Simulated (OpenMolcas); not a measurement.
# B97-1/ANO-S-VDZ run of C2H7P (dimethylphosphine)

Aim: the vertical ionisation energy of C2H7P (dimethylphosphine) at B97-1/ANO-S-VDZ, from 2 runs. 

The calculation is run with OpenMolcas 26.06.

### 1 The system as given

The species is C2H7P (10 atoms), meant as a singlet with charge 0. SMILES: `CPC`. Geometry: relaxed at GFN2-xTB.

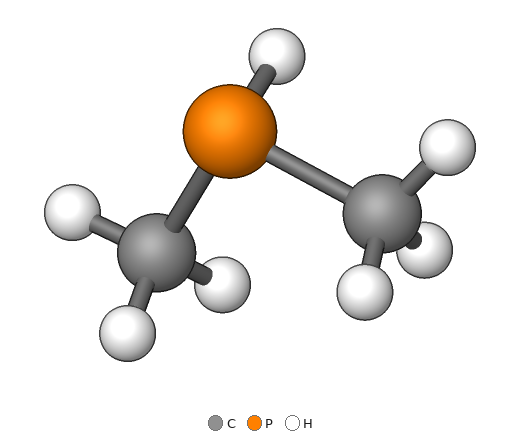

The structure, seen from a chosen angle (carbon grey, phosphorus orange, hydrogen white).

### 2 The energy at B97-1/ANO-S-VDZ

The input, job.input:

```
&GATEWAY
 Coord
 10
 bohr
 C     -1.76339793     1.05879465    -1.70413612
 P      1.24483819     1.65855593    -0.01587370
 C      1.21369550    -1.13882455     2.08999930
 H     -1.88932928    -0.89030667    -2.35063033
 H     -1.89403470     2.32955988    -3.31507095
 H     -3.33085016     1.45928431    -0.43163234
 H      2.78744052     0.55503146    -1.86822104
 H     -0.19532209    -0.84680517     3.56190698
 H      3.05612178    -1.32685230     2.98251695
 H      0.77083818    -2.85843753     1.05112236
 Basis = ANO-S-VDZ
 Group = NoSym

&SEWARD

&SCF
 KSDFT = HYB_GGA_XC_B97_1
 PrOrbitals = 0
```

Launch:

```
export MOLCAS_MEM=1860
pymolcas job.input > job.log
```

What it wrote:

```text
--- Start Module: gateway ---
[...]
--- Stop Module: gateway /rc=_RC_ALL_IS_WELL_ ---
--- Start Module: seward ---
[...]
      Basis functions           45
--- Stop Module: seward /rc=_RC_ALL_IS_WELL_ ---
--- Start Module: scf ---
[...]
       Convergence after  10 Iterations
[...]
::    Total KS-DFT energy                            -421.6636743061
[...]
      Total spin, S                                     0.0000000000
[...]
      Total electronic charge=   34.000000
      Total            charge=   -0.000000
[...]
      Dipole Moment (debye):
      Origin of the operator (angstrom)=    0.2667    0.4165    0.0321
                   X= -6.6834E-01               Y= -1.5107E+00               Z= -3.4979E-01           Total=  1.6886E+00
      Quadrupole Moment (debye*angstrom):
[...]
--- Stop Module: scf /rc=_RC_ALL_IS_WELL_ ---
[...]
```

Run time: 4.8 s. Hardware: 1 thread of Arm Neoverse V1, shared host; peak memory 0.38 GiB.

### 3 The doublet cation

The input, job.inp:

```
* C2H7P Kohn-Sham DFT

&GATEWAY
 Coord
 10
 bohr
 C     -1.76339793     1.05879465    -1.70413612
 P      1.24483819     1.65855593    -0.01587370
 C      1.21369550    -1.13882455     2.08999930
 H     -1.88932928    -0.89030667    -2.35063033
 H     -1.89403470     2.32955988    -3.31507095
 H     -3.33085016     1.45928431    -0.43163234
 H      2.78744052     0.55503146    -1.86822104
 H     -0.19532209    -0.84680517     3.56190698
 H      3.05612178    -1.32685230     2.98251695
 H      0.77083818    -2.85843753     1.05112236
 Basis=ANO-S-VDZ
 Group=NoSym

&SEWARD

&SCF
 UHF
 Charge=1
 Spin=2
 KSDFT=HYB_GGA_XC_B97_1
 PrOrbitals=0
```

Launch:

```
export MOLCAS_MEM=1860
pymolcas job.inp > job.log
```

What it wrote:

```text
--- Start Module: gateway ---
[...]
--- Stop Module: gateway /rc=_RC_ALL_IS_WELL_ ---
--- Start Module: seward ---
[...]
      Basis functions           45
--- Stop Module: seward /rc=_RC_ALL_IS_WELL_ ---
--- Start Module: scf ---
[...]
       Convergence after  14 Iterations
[...]
::    Total KS-DFT energy                            -421.3272027590
[...]
      Total spin, S                                     0.5006586471
[...]
      Total electronic charge=   33.000000
      Total            charge=    1.000000
[...]
      Dipole Moment (debye):
      Origin of the operator (angstrom)=    0.2667    0.4165    0.0321
                   X=  2.3854E-01               Y= -2.0720E-01               Z= -3.0652E-01           Total=  4.4022E-01
      Center of Charge (angstrom)
[...]
--- Stop Module: scf /rc=_RC_ALL_IS_WELL_ ---
[...]
```

It took 8.4 s on 1 thread of Arm Neoverse V1, shared host; peak memory 0.38 GiB.

### 4 Summary of results

Level: B97-1/ANO-S-VDZ.

| quantity | value |
| --- | --- |
| singlet C2H7P: total energy | -421.66367 Eh |
| singlet C2H7P: dipole moment | 1.69 D |
| singlet C2H7P: HOMO energy | -6.51 eV |
| singlet C2H7P: LUMO energy | 0.48 eV |
| singlet C2H7P: HOMO–LUMO gap | 6.99 eV |
| doublet cation: total energy | -421.32720 Eh |
| doublet cation: HOMO energy (highest over α and β) | -14.98 eV |
| doublet cation: LUMO energy (lowest over α and β) | -11.81 eV |
| doublet cation: ⟨S²⟩ | 0.751 |
| vertical ionisation energy (to the doublet cation) | 9.156 eV |

What this shows: Removing an electron at fixed nuclei costs 9.16 eV (211 kcal/mol). −ε(HOMO) before ionisation, 6.51 eV, is 2.65 eV below this ionisation energy. Mulliken charges (singlet C2H7P) run from -0.70 on C1 to +0.23 on H5; they depend strongly on the basis.
